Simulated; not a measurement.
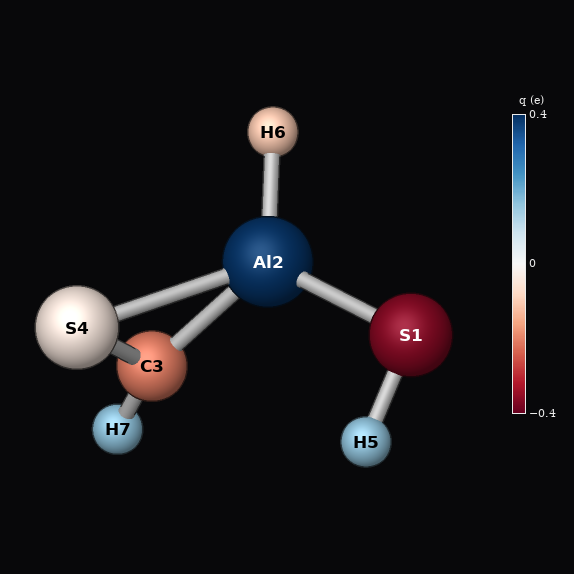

Atoms are coloured by their Mulliken charges. The computed structure is the end point of a PBE0-D4/def2-TZVP optimisation. No frequency run is at hand to confirm it as a minimum. Method: RKS PBE0-D4/def2-TZVP.

Question: Which atom carries the highest charge (most positive or least negative)?

Answer: Al2 (0.39 e).

Question: And the lowest?

Answer: S1 (−0.36 e).

Give the Mulliken charges atom by atom.

```tsv
atom	value (e)
S1	−0.36
Al2	0.39
C3	−0.21
S4	−0.04
H5	0.16
H6	−0.11
H7	0.16
```

Mulliken values depend strongly on the basis set and can even reverse the polarity of a bond.

The PBE0-D4/def2-TZVP run behind this (7 atoms in its input) took 33 s of wall time on 2 threads of AMD EPYC 7B13. The host was shared, and the program was a development build.
